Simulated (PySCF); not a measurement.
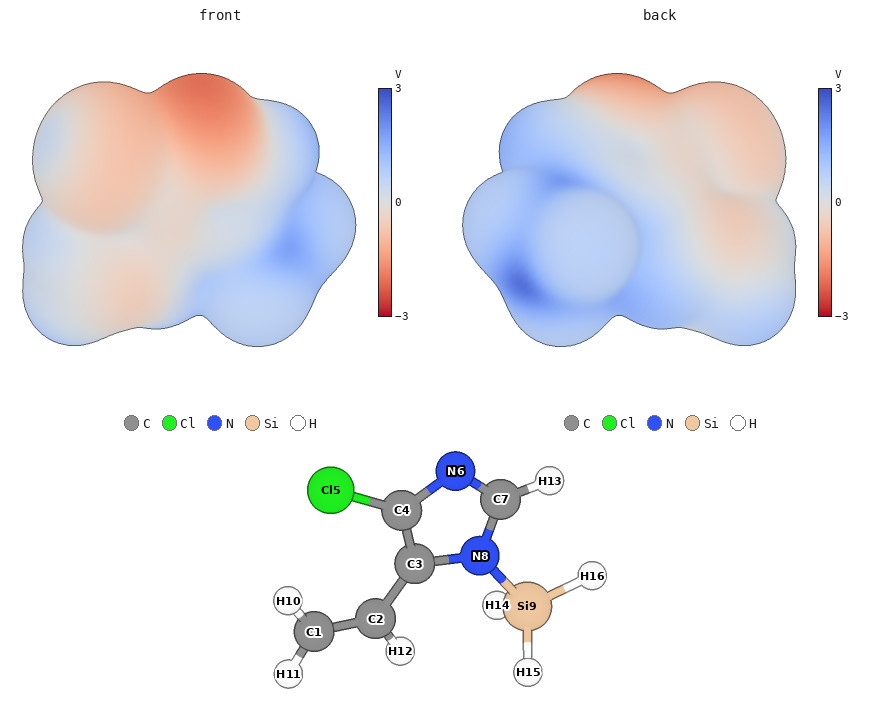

*C5H7ClN2Si (SMILES C=Cc1c(Cl)ncn1[SiH3]). The molecular electrostatic potential painted on the density surface at 0.002 e/bohr³, seen from the front and from behind; the colour scale runs from red (negative) to blue (positive). The bare structure is drawn below in the same view.*

Geometry: GFN2-xTB.

Method: CAM-B3LYP/def2-SVPD, SCF density, gas phase (PySCF 2.14.0).

```xyz
16

C     2.2667   -1.4584   -0.0192
C     0.9876   -1.1005   -0.0826
C     0.4696    0.2211    0.1455
C     1.0615    1.4083    0.5297
Cl    2.6882    1.7229    0.8936
N     0.1440    2.4047    0.6083
C    -0.9839    1.8493    0.2811
N    -0.8723    0.5273   -0.0118
Si   -2.1871   -0.5402   -0.4873
H     3.0468   -0.7587    0.2187
H     2.5657   -2.4745   -0.2081
H     0.2332   -1.8394   -0.3271
H    -1.9178    2.3713    0.2408
H    -2.3216   -1.5615    0.5497
H    -1.8423   -1.1051   -1.7899
H    -3.3459    0.3424   -0.5526
```

**Which sites attract a positive test charge, and which a negative one?**

A positive charge is drawn to the negative regions and a negative charge to the positive ones. The most negative region (about −2.0 V) lies over N6, the most positive (about +2.3 V) over Si9. Cl5 shows a σ-hole: about +0.4 V at the tip opposite its bond, against about −0.6 V on its flanks. N6 is a likely acceptor of a hydrogen bond.

**What dipole moment does the calculation give?**

Its dipole moment is 4.70 D.

Cost: the TDDFT CAM-B3LYP/def2-SVPD run behind this (16 atoms in its input) took 2.4 min on one thread of Arm Neoverse N1, with a peak memory of 1.3 GiB. The host was shared, so the time is rough.
